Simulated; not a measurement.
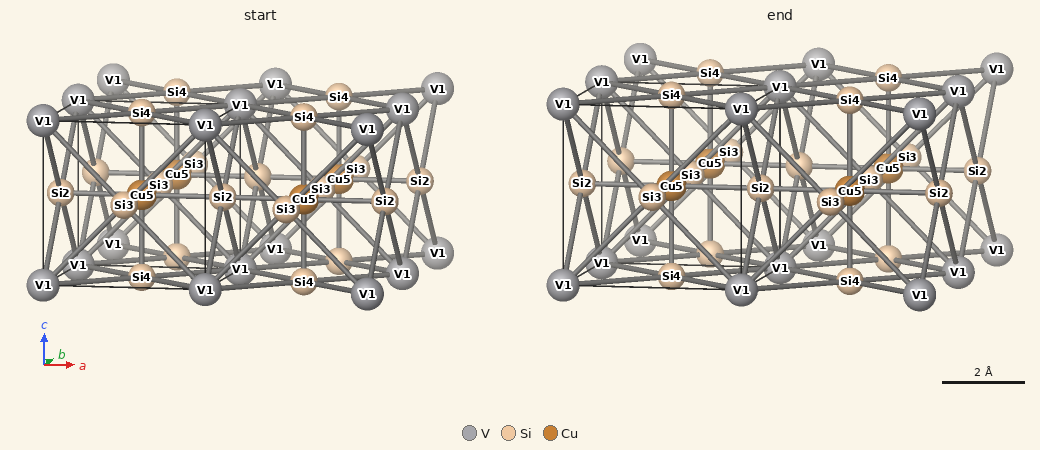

The structure of a crystal of VCuSi$_{3}$ (built on the cubic perovskite type) (coarse preliminary run) before (left) and after (right) a relaxation, at one scale.

The picture is a ball-and-stick view of the cell of the calculation, repeated 2 × 2 × 1 with one cell outlined, seen slightly off an axis.

Case: cubic perovskite type (Pm-3m, No. 221).

These are results of DFT PBE, scalar-relativistic, plane waves, PAW, not measurements.

The input:
```yaml
crystal:
  lattice:
    - [4.0551850586, 0.0, 0.0]
    - [0.0, 4.0551850586, 0.0]
    - [0.0, 0.0, 4.0551850586]
  atoms:
    - { symbol: V, position: [0.0, 0.0, 0.0], spin: 2.43 }
    - { symbol: Si, position: [0.0, 0.5, 0.5] }
    - { symbol: Si, position: [0.5, 0.0, 0.5] }
    - { symbol: Si, position: [0.5, 0.5, 0.0] }
    - { symbol: Cu, position: [0.5, 0.5, 0.5] }
basis:
  ecutwfc: 420
kpoints:
  mp_grid: { grid: [4, 4, 4] }
hamiltonian:
  xc: pbe
scf:
  occupations: { method: gaussian, width: 0.1 }
  lower_state_search: "off"
output:
  forces: true
  stress: true
  eigenvalues: true
  populations: true
magnetization:
  spin_polarized: true
relax:
  adjacent_minimum: "off"
  f_tol: 0.04
  max_steps: 70
  cell: { stress_tol: 0.4 }
```

Command:
```bash
dft run input.yaml --threads 1 --pin off --max-ram 2560MiB --backend cpu --events-out ev --progress --plain --runs-dir out
```

> Summarise the run.

Over 5 accepted moves (7 points after the start) the energy falls by 2.076 eV per cell of the calculation. All forces vanish by symmetry, so only the cell relaxes. The pressure goes from 39.00 to 0.11 GPa. At 2 points the geometry stayed and the basis and grid were re-selected for the new cell (energy shift of 37.4 meV per cell of the calculation at most each time). The atoms keep their places relative to the cell (all moves are under 0.005 Å). The drawn cell changes as follows: a = b = c 4.055 → 4.459 Å (+10.0 %); the volume changes by +33.0 %. Near-neighbour distances that change, for instance: V1–Si2 2.867 → 3.153 Å, Si2–Cu5 2.028 → 2.230 Å. The space group stays Pm-3m (No. 221).

Limits of the set-up: the k-point mesh may be coarse for a cell with partly filled bands.

Cost: the PBE cell relaxation behind this (5 atoms in its input) took 26 s of wall time on one thread of Arm Neoverse V2, with a peak memory of 0.38 GiB. The host was shared, so the time is rough. The program was a development build.
